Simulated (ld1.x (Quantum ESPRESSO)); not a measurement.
**Pseudopotential generation for Sm: PAW, PBE**

Aim: build the potential from the settings below, then test how well it stands in for the atom: other configurations, scattering, ghost states and the plane-wave cutoff that it needs.

Method: ld1.x (Quantum ESPRESSO) 7.5, PBE, scalar-relativistic.

## Step 1: The design

Typed settings, in words:

| Item | Value |
| --- | --- |
| element | samarium (Sm, Z = 62) |
| type | PAW |
| frozen core | [Kr] 4d10 |
| valence charge | 16 |
| reference configuration | 4f6 5s2 5p6 5d0 6s2 6p0 |
| partial waves | 5s (bound): rcut 2.20, rcutus 2.80 bohr; 6s (bound): rcut 2.20, rcutus 2.80 bohr; 5p (bound): rcut 2.40, rcutus 3.10 bohr; 6p (bound, empty): rcut 2.40, rcutus 3.10 bohr; 5d (bound, empty): rcut 3.15, rcutus 4.10 bohr; 5d channel at 1.15 Ry: rcut 3.15, rcutus 4.10 bohr; 4f (bound): rcut 0.80, rcutus 1.10 bohr; 4f channel at 0.15 Ry: rcut 0.80, rcutus 1.10 bohr |
| local potential | all-electron potential smoothed inside 3.75 bohr (lloc = -1) |
| core correction | Bessel-smoothed model core, default radius (core density twice the valence density) |
| augmentation charge | BG, radius 0.65 bohr |

## Step 2: The generation run

File Sm.in:

```
 &input
   title='Sm', zed=62., rel=1, dft='PBE', iswitch=3,
   config='[Xe] 4f6 5d0 6s2 6p0',
   nld=4, rlderiv=4.45, eminld=-5.0, emaxld=5.0, deld=0.02
 /
 &inputp
   pseudotype=3, lpaw=.true., tm=.true., lloc=-1, rcloc=3.75,
   nlcc=.true., new_core_ps=.true.,
   which_augfun='BG', rmatch_augfun=0.65,
   file_pseudopw='Sm.UPF', file_wfcaegen='ae.wfc', file_wfcncgen='nc.wfc', file_beta='beta', file_chi='chi', file_wfcusgen='us.wfc'
 /
8
5S  1  0   2.00   0.00  2.20  2.80  0.0
6S  2  0   2.00   0.00  2.20  2.80  0.0
5P  2  1   6.00   0.00  2.40  3.10  0.0
6P  3  1   0.00   0.00  2.40  3.10  0.0
5D  3  2   0.00   0.00  3.15  4.10  0.0
5D  3  2   0.00   1.15  3.15  4.10  0.0
4F  4  3   6.00   0.00  0.80  1.10  0.0
4F  4  3   0.00   0.15  0.80  1.10  0.0
 &test
   configts(1)='4f6 5s2 5p6 5d0 6s2 6p0'
 /
```

Command:

```console
$ ld1.x < Sm.in > Sm.out
```

What the program wrote to Sm.out (without the banner and most projector matrices):

```text
     Program LD1 v.7.5
     --------------------------- All-electron run ----------------------------

     Sm
     scalar relativistic calculation

     atomic number is 62.00
     dft =PBE   lsd =0 sic =0 latt =0  beta=0.20 tr2=1.0E-14
     Exchange-correlation= PBE
                           (   1   4   3   4   0   0   0)
     mesh =1259 r(mesh) =  99.27220 a.u. xmin = -7.00 dx = 0.01250
     1 Ry =  13.60569312 eV, c = 137.03599908

     n l     nl                  e(Ry)          e(Ha)          e(eV)
     1 0     1S 1( 2.00)     -3430.9348     -1715.4674    -46680.2466
     2 0     2S 1( 2.00)      -560.6449      -280.3224     -7627.9623
     2 1     2P 1( 6.00)      -500.0836      -250.0418     -6803.9843
     3 0     3S 1( 2.00)      -122.8350       -61.4175     -1671.2552
     3 1     3P 1( 6.00)      -103.9062       -51.9531     -1413.7157
     4 0     4S 1( 2.00)       -24.4078       -12.2039      -332.0844
     4 1     4P 1( 6.00)       -18.1886        -9.0943      -247.4685
     3 2     3D 1(10.00)       -78.2939       -39.1469     -1065.2424
     5 0     5S 1( 2.00)        -3.1802        -1.5901       -43.2685
     5 1     5P 1( 6.00)        -1.7074        -0.8537       -23.2302
     4 2     4D 1(10.00)        -9.4665        -4.7333      -128.7985
     4 3     4F 1( 6.00)        -0.1815        -0.0908        -2.4700
     5 2     5D 1( 0.00)        -0.1236        -0.0618        -1.6818
     6 0     6S 1( 2.00)        -0.2633        -0.1316        -3.5822
     6 1     6P 1( 0.00)        -0.0888        -0.0444        -1.2080

     final scf error:  7.8E-15 reached in  28 iterations

     Etot =  -20854.432852 Ry,  -10427.216426 Ha, -283739.013644 eV

     Ekin =   22293.799343 Ry,   11146.899671 Ha,  303322.592400 eV
     Encl =  -50769.955657 Ry,  -25384.977828 Ha, -690760.436536 eV
     Eh   =    8092.225354 Ry,    4046.112677 Ha,  110100.334842 eV
     Exc  =    -470.501892 Ry,    -235.250946 Ha,   -6401.504350 eV

     normalization and overlap integrals

     s(1S/1S) =  1.000000  <r> =   0.0227  <r2> =    0.0007  r(max) =   0.0144
     s(2S/2S) =  1.000000  <r> =   0.0970  <r2> =    0.0111  r(max) =   0.0819
     s(2P/2P) =  1.000000  <r> =   0.0855  <r2> =    0.0089  r(max) =   0.0662
     s(3S/3S) =  1.000000  <r> =   0.2549  <r2> =    0.0742  r(max) =   0.2341
     s(3P/3P) =  1.000000  <r> =   0.2533  <r2> =    0.0743  r(max) =   0.2283
     s(4S/4S) =  1.000000  <r> =   0.5791  <r2> =    0.3785  r(max) =   0.5408
     s(4P/4P) =  1.000000  <r> =   0.6132  <r2> =    0.4276  r(max) =   0.5615
     s(3D/3D) =  1.000000  <r> =   0.2310  <r2> =    0.0627  r(max) =   0.1869
     s(5S/5S) =  1.000000  <r> =   1.4099  <r2> =    2.2375  r(max) =   1.2654
     s(5P/5P) =  1.000000  <r> =   1.6611  <r2> =    3.1415  r(max) =   1.4339
     s(4D/4D) =  1.000000  <r> =   0.6707  <r2> =    0.5221  r(max) =   0.5903
     s(4F/4F) =  1.000000  <r> =   1.0194  <r2> =    1.4728  r(max) =   0.6129
     s(5D/5D) =  1.000000  <r> =   3.3473  <r2> =   14.1568  r(max) =   2.1660
     s(6S/6S) =  1.000000  <r> =   4.3206  <r2> =   21.2266  r(max) =   3.6615
     s(6P/6P) =  1.000000  <r> =   6.0658  <r2> =   42.3694  r(max) =   4.9425

     ------------------------ End of All-electron run ------------------------

     --------------------- Generating PAW atomic setup --------------------

      Generating local potential from pseudized AE potential:
      Matching radius rcloc =   3.7500

      Local pseudo, rcloc= 3.754 Estimated cut-off energy=     1.67 Ry

      Computing core charge for nlcc:

       r > 0.90 : true rho core
      Core charge pseudized with two Bessel functions
      Integrated core pseudo-charge :  25.12
      Wfc-us  5S rcutus= 2.781  Estimated cut-off energy=     7.49 Ry
      Wfc-us  6S rcutus= 2.781  Estimated cut-off energy=    15.26 Ry
      Wfc-us  5P rcutus= 3.074  Estimated cut-off energy=     9.27 Ry
      Wfc-us  6P rcutus= 3.074  Estimated cut-off energy=    17.39 Ry
      Wfc-us  5D rcutus= 4.149  Estimated cut-off energy=     6.70 Ry
      Wfc-us  5D rcutus= 4.149  Estimated cut-off energy=     6.57 Ry
      Wfc-us  4F rcutus= 1.103  Estimated cut-off energy=   128.73 Ry
      Wfc-us  4F rcutus= 1.103  Estimated cut-off energy=   130.54 Ry

     Required augmentation: BG   radius:    0.650000
     Message from routine us2paw:
     WARNING: using Bloechl style augmentation functions is not a good idea, as analytical overlap are not implemented in pwscf: use BESSEL or GAUSS instead.
     Message from routine us2paw:
     WARNING: using Bloechl style augmentation functions is not a good idea, as analytical overlap are not implemented in pwscf: use BESSEL or GAUSS instead.
     Message from routine us2paw:
     WARNING: using Bloechl style augmentation functions is not a good idea, as analytical overlap are not implemented in pwscf: use BESSEL or GAUSS instead.
     Message from routine us2paw:
     WARNING: using Bloechl style augmentation functions is not a good idea, as analytical overlap are not implemented in pwscf: use BESSEL or GAUSS instead.
     [... 1 repeated line left out ...]
     WARNING: using Bloechl style augmentation functions is not a good idea, as analytical overlap are not implemented in pwscf: use BESSEL or GAUSS instead.
     [... 1 repeated line left out ...]
     WARNING: using Bloechl style augmentation functions is not a good idea, as analytical overlap are not implemented in pwscf: use BESSEL or GAUSS instead.
     [... 1 repeated line left out ...]
     WARNING: using Bloechl style augmentation functions is not a good idea, as analytical overlap are not implemented in pwscf: use BESSEL or GAUSS instead.
     [... 1 repeated line left out ...]
     WARNING: using Bloechl style augmentation functions is not a good idea, as analytical overlap are not implemented in pwscf: use BESSEL or GAUSS instead.
     [... 1 repeated line left out ...]
     WARNING: using Bloechl style augmentation functions is not a good idea, as analytical overlap are not implemented in pwscf: use BESSEL or GAUSS instead.
     [... 1 repeated line left out ...]
     WARNING: using Bloechl style augmentation functions is not a good idea, as analytical overlap are not implemented in pwscf: use BESSEL or GAUSS instead.
     [... 1 repeated line left out ...]
     WARNING: using Bloechl style augmentation functions is not a good idea, as analytical overlap are not implemented in pwscf: use BESSEL or GAUSS instead.
     [... 1 repeated line left out ...]
     WARNING: using Bloechl style augmentation functions is not a good idea, as analytical overlap are not implemented in pwscf: use BESSEL or GAUSS instead.
     [... 1 repeated line left out ...]
     WARNING: using Bloechl style augmentation functions is not a good idea, as analytical overlap are not implemented in pwscf: use BESSEL or GAUSS instead.
     [... 1 repeated line left out ...]
     WARNING: using Bloechl style augmentation functions is not a good idea, as analytical overlap are not implemented in pwscf: use BESSEL or GAUSS instead.
     [... 1 repeated line left out ...]
     WARNING: using Bloechl style augmentation functions is not a good idea, as analytical overlap are not implemented in pwscf: use BESSEL or GAUSS instead.
     [... 1 repeated line left out ...]
     WARNING: using Bloechl style augmentation functions is not a good idea, as analytical overlap are not implemented in pwscf: use BESSEL or GAUSS instead.
     [... 1 repeated line left out ...]
     WARNING: using Bloechl style augmentation functions is not a good idea, as analytical overlap are not implemented in pwscf: use BESSEL or GAUSS instead.
     [... 1 repeated line left out ...]
     WARNING: using Bloechl style augmentation functions is not a good idea, as analytical overlap are not implemented in pwscf: use BESSEL or GAUSS instead.
     [... 1 repeated line left out ...]
     WARNING: using Bloechl style augmentation functions is not a good idea, as analytical overlap are not implemented in pwscf: use BESSEL or GAUSS instead.
     [... 1 repeated line left out ...]
     WARNING: using Bloechl style augmentation functions is not a good idea, as analytical overlap are not implemented in pwscf: use BESSEL or GAUSS instead.
     [... 1 repeated line left out ...]
     WARNING: using Bloechl style augmentation functions is not a good idea, as analytical overlap are not implemented in pwscf: use BESSEL or GAUSS instead.
     [... 1 repeated line left out ...]
     WARNING: using Bloechl style augmentation functions is not a good idea, as analytical overlap are not implemented in pwscf: use BESSEL or GAUSS instead.
     [... 1 repeated line left out ...]
     WARNING: using Bloechl style augmentation functions is not a good idea, as analytical overlap are not implemented in pwscf: use BESSEL or GAUSS instead.
     [... 1 repeated line left out ...]
     WARNING: using Bloechl style augmentation functions is not a good idea, as analytical overlap are not implemented in pwscf: use BESSEL or GAUSS instead.
     [... 1 repeated line left out ...]
     WARNING: using Bloechl style augmentation functions is not a good idea, as analytical overlap are not implemented in pwscf: use BESSEL or GAUSS instead.
     [... 1 repeated line left out ...]
     WARNING: using Bloechl style augmentation functions is not a good idea, as analytical overlap are not implemented in pwscf: use BESSEL or GAUSS instead.
     [... 1 repeated line left out ...]
     WARNING: using Bloechl style augmentation functions is not a good idea, as analytical overlap are not implemented in pwscf: use BESSEL or GAUSS instead.
     [... 1 repeated line left out ...]
     WARNING: using Bloechl style augmentation functions is not a good idea, as analytical overlap are not implemented in pwscf: use BESSEL or GAUSS instead.
     [... 1 repeated line left out ...]
     WARNING: using Bloechl style augmentation functions is not a good idea, as analytical overlap are not implemented in pwscf: use BESSEL or GAUSS instead.
     Gaussians generated with zeta:    78.254438

     Estimated PAW energy = -603.836886 Ryd

     The PAW screened D coefficients
    -2.68527    -0.28744     0.00000     0.00000     0.00000     0.00000
     0.00000     0.00000
    -0.28744    -0.68990     0.00000     0.00000     0.00000     0.00000
     0.00000     0.00000
     0.00000     0.00000    -1.86375    -0.44264     0.00000     0.00000
     0.00000     0.00000
     0.00000     0.00000    -0.44264    -0.74693     0.00000     0.00000
     0.00000     0.00000
     0.00000     0.00000     0.00000     0.00000    -0.24697     0.01926
     0.00000     0.00000
     0.00000     0.00000     0.00000     0.00000     0.01926     0.17457
     0.00000     0.00000
     0.00000     0.00000     0.00000     0.00000     0.00000     0.00000
   -10.40116    -6.06489
     0.00000     0.00000     0.00000     0.00000     0.00000     0.00000
    -6.06489    -3.61667

     The PAW descreened D coefficients (US)
     1.59299   -14.99979     0.00000     0.00000     0.00000     0.00000
     0.00000     0.00000
   -14.99979   -16.01781     0.00000     0.00000     0.00000     0.00000
     0.00000     0.00000
     0.00000     0.00000    15.57578    -8.19058     0.00000     0.00000
     0.00000     0.00000
     0.00000     0.00000    -8.19058   -10.92823     0.00000     0.00000
     0.00000     0.00000
     0.00000     0.00000     0.00000     0.00000    12.39184     9.46700
     0.00000     0.00000
     0.00000     0.00000     0.00000     0.00000     9.46700     4.46168
     0.00000     0.00000
     0.00000     0.00000     0.00000     0.00000     0.00000     0.00000
     1.80426     1.50862
     0.00000     0.00000     0.00000     0.00000     0.00000     0.00000
     1.50862     1.08681

     ------------------- End of pseudopotential generation -------------------

     [... the all-electron block is printed once more ...]


     Computing logarithmic derivative in   4.44436
     Computing logarithmic derivative in   4.44436
     Computing the partial wave expansion
     R is outside the sphere for l=    0 j= 0.00
     R is outside the sphere for l=    0 j= 0.00
     R is outside the sphere for l=    1 j= 0.00
     R is outside the sphere for l=    1 j= 0.00
     R is outside the sphere for l=    2 j= 0.00
     R is outside the sphere for l=    2 j= 0.00
     R is outside the sphere for l=    3 j= 0.00
     R is outside the sphere for l=    3 j= 0.00

     ---------------------- Testing the pseudopotential ----------------------

     Sm
     scalar relativistic calculation

     atomic number is 62.00   valence charge is 16.00
     dft = SLA  PW   PBX  PBC   lsd =0 sic =0 latt =0  beta=0.20 tr2=1.0E-14
     mesh =1259 r(mesh) =  99.27220 xmin = -7.00 dx = 0.01250

     n l     nl             e AE (Ry)        e PS (Ry)    De AE-PS (Ry)
     4 3     4F   1( 6.00)       -0.18154       -0.18168        0.00014
     1 0     5S   1( 2.00)       -3.18018       -3.18029        0.00011
     2 1     5P   1( 6.00)       -1.70739       -1.70750        0.00011
     3 2     5D   1( 0.00)       -0.12361       -0.12368        0.00007
     2 0     6S   1( 2.00)       -0.26329       -0.26331        0.00002
     3 1     6P   1( 0.00)       -0.08879       -0.08881        0.00002

     eps = 1.0E-15  iter = 13

     Etot =  -20854.432852 Ry,  -10427.216426 Ha, -283739.013644 eV
     Etotps =  -603.836895 Ry,    -301.918447 Ha,   -8215.619488 eV

     Ekin =     315.303764 Ry,     157.651882 Ha,    4289.926248 eV
     Encl =    -597.402442 Ry,    -298.701221 Ha,   -8128.074296 eV
     Ehrt =     148.763439 Ry,      74.381719 Ha,    2024.029696 eV
     Ecxc =    -470.501655 Ry,    -235.250828 Ha,   -6401.501136 eV
     (Ecc =     -85.967747 Ry,     -42.983874 Ha,   -1169.650788 eV)

     ---------------------- End of pseudopotential test ----------------------
```

Wall time 1.5 s (1 thread of Neoverse-V2, shared host). This counts the later configuration tests of the new file too.

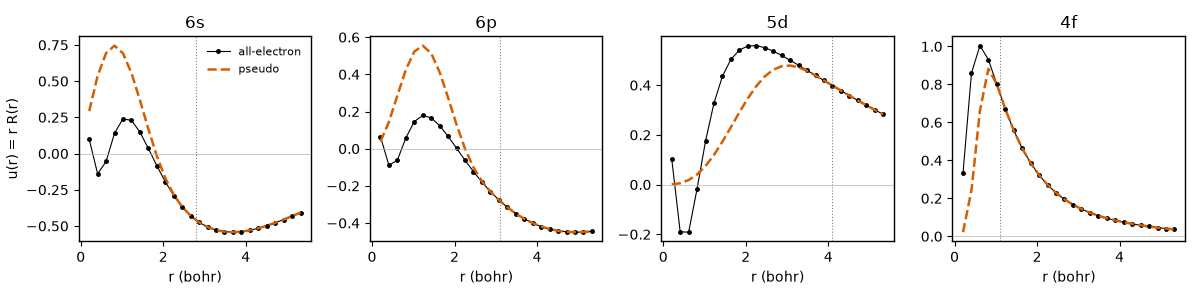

All-electron and pseudo partial waves (6s, 6p, 5d, 4f), with the matching radii dotted. The curves join 26 sampled radii, too few to resolve the innermost nodes.

## Step 3: Transferability test

File Sm.test.in:

```
 &input
   title='Sm', zed=62., rel=1, dft='PBE', iswitch=2,
   config='[Xe] 4f6 5d0 6s2 6p0'
 /
 &test
   file_pseudo='Sm.UPF', nconf=8,
   configts(1)='4f6 5s2 5p6 5d0 6s2 6p0',
   configts(2)='4f6 5s2 5p6 5d0 6s1 6p0',
   configts(3)='4f6 5s2 5p6 5d0 6s0 6p0',
   configts(4)='4f5 5s2 5p6 5d0 6s0 6p0',
   configts(5)='4f6 5s2 5p6 5d1 6s0 6p0',
   configts(6)='4f5 5s2 5p6 5d1 6s1 6p0',
   configts(7)='4f6 5s2 5p6 5d1 6s1 6p0',
   configts(8)='4f5 5s2 5p6 5d0 6s2 6p0'
 /
```

Command:

```console
$ ld1.x < Sm.test.in > Sm.test.out
```

Sm.test.out, the pseudopotential blocks:

```text
     ---------------------- Testing the pseudopotential ----------------------

     Sm
     scalar relativistic calculation

     atomic number is 62.00   valence charge is 16.00
     dft =SLA  PW   PBX  PBC   lsd =0 sic =0 latt =0  beta=0.20 tr2=1.0E-14
     mesh =1259 r(mesh) =  99.27220 xmin = -7.00 dx = 0.01250

     n l     nl             e AE (Ry)        e PS (Ry)    De AE-PS (Ry)
     4 3     4F   1( 6.00)       -0.18154       -0.18168        0.00014
     1 0     5S   1( 2.00)       -3.18018       -3.18029        0.00011
     2 1     5P   1( 6.00)       -1.70739       -1.70750        0.00011
     3 2     5D   1( 0.00)       -0.12361       -0.12368        0.00007
     2 0     6S   1( 2.00)       -0.26329       -0.26331        0.00002
     3 1     6P   1( 0.00)       -0.08879       -0.08881        0.00002

     eps = 1.3E-16  iter = 13

     Etot =  -20854.432852 Ry,  -10427.216426 Ha, -283739.013644 eV
     Etotps =  -603.836895 Ry,    -301.918447 Ha,   -8215.619489 eV

     Ekin =     315.303763 Ry,     157.651882 Ha,    4289.926246 eV
     Encl =    -597.402442 Ry,    -298.701221 Ha,   -8128.074294 eV
     Ehrt =     148.763439 Ry,      74.381719 Ha,    2024.029696 eV
     Ecxc =    -470.501655 Ry,    -235.250828 Ha,   -6401.501136 eV
     (Ecc =     -85.967747 Ry,     -42.983874 Ha,   -1169.650788 eV)

     ---------------------- End of pseudopotential test ----------------------
```

7 tests gave no usable energy difference (4f6 5s2 5p6 5d0 6s1 6p0; 4f6 5s2 5p6 5d0 6s0 6p0; 4f5 5s2 5p6 5d0 6s0 6p0; 4f6 5s2 5p6 5d1 6s0 6p0; others); the test run stopped with "negative rho".

## Step 4: Scattering by logarithmic derivatives

Taken from the files of the generation run. The phase is arctan(r·u′/u) with u = r·R, unwrapped, with energies in Ry. A pole is an energy at which the radial function vanishes at the test radius. The pseudo phase is shifted by a multiple of π to meet the all-electron one at the reference energy. Levels narrower than the energy grid can be missing from the poles. The last column is the largest difference on the grid between −1 and +1 Ry.

```tsv
channel	radius (bohr)	reference (Ry)	poles AE	poles PS	window around the reference with phases within 0.05 rad (Ry)	largest difference near zero (rad)
s	4.44	-0.26	-3.17, 0.30, 3.25	-3.17, 0.30, 3.19	below 4.4	0.000
p	4.44	-0.09	-1.71, 0.89, 4.06	-1.71, 0.89, 3.95	below 2.1	0.000
d	4.44	-0.12	0.05, 2.07	0.06, 2.27	below 0.7	0.052
f	4.44	-0.18	-0.17, 1.53, 3.96	-0.17, 1.55, 4.43	below 2.2	0.005
```

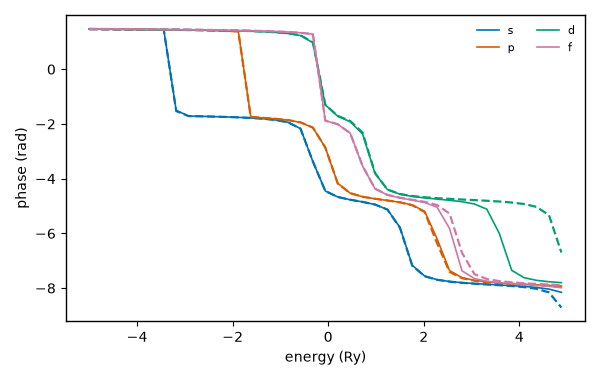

All-electron (solid) and pseudo (dashed) phases against energy.

## Step 5: Cutoff and ghost test in a Bessel basis

A separate test, outside the generator: the pseudo-atom's Hamiltonian at the reference potential is diagonalised in spherical Bessel functions j_l(qr) that vanish at 20 bohr, with q² up to the cutoff.

All-electron valence levels (Ry): 5s -3.1802, 6s -0.2633, 5p -1.7074, 6p -0.0888, 5d -0.1236, 4f -0.1815. The lowest levels of each channel (Ry) by cutoff; the last column sums, over occupied levels, occupation times the distance from the level at 400 Ry. A positive value at high cutoff is not a bound level.

```csv
cutoff (Ry),s #1,s #2,p #1,p #2,d #1,f #1,Σ f·Δε (mRy)
8,-3.1798,-0.2412,-1.7065,-0.0678,-0.1235,0.0911,1686.5
15,-3.1801,-0.2630,-1.7073,-0.0884,-0.1236,0.0910,1636.8
25,-3.1802,-0.2633,-1.7074,-0.0887,-0.1236,0.0910,1636.0
40,-3.1802,-0.2633,-1.7074,-0.0887,-0.1236,0.0910,1635.8
55,-3.1802,-0.2633,-1.7074,-0.0887,-0.1236,0.0909,1635.3
80,-3.1802,-0.2633,-1.7074,-0.0887,-0.1236,-0.0848,580.9
110,-3.1802,-0.2633,-1.7074,-0.0887,-0.1236,-0.1786,18.1
160,-3.1802,-0.2633,-1.7074,-0.0887,-0.1236,-0.1809,4.6
230,-3.1802,-0.2633,-1.7074,-0.0887,-0.1236,-0.1815,1.0
260,-3.1802,-0.2633,-1.7074,-0.0887,-0.1236,-0.1816,0.4
350,-3.1802,-0.2633,-1.7074,-0.0887,-0.1236,-0.1816,0.1
400,-3.1802,-0.2633,-1.7074,-0.0887,-0.1236,-0.1816,0.0
```

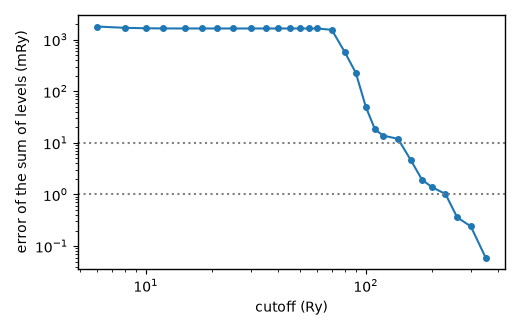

Occupation-weighted error of the valence levels against the cutoff; the dotted lines mark 10 and 1 mRy.

The sum stays within 10 mRy from 160 Ry and within 1 mRy from 260 Ry. The sum leaves out empty levels, which can need more. Ghost test: no level below the all-electron spectrum of its channel (s, p, d, f tested).

## Step 6: Outcome

```
                                                quantity                        value
               cutoffs for 10 and 1 mRy, occupied levels            160 Ry and 260 Ry
                                            bound ghosts                   none found
                                     configuration tests  no usable energy difference
largest phase difference near zero energy, channels read                    0.052 rad
         lowest eigenvalue of the overlap (Bessel basis)                    0.079 (p)
```

The test run broke off, so later configurations gave nothing; no test gave an energy difference. It counts as very hard, with 160 Ry needed at the looser tolerance. The slowest occupied level is 4f: taken alone it needs 160 Ry to come within 1 mRy, against 15 Ry for 6s. The Bessel-basis test finds no level below the valence levels. Of the channels read, d scatters worst near zero energy, by up to 0.05 rad.
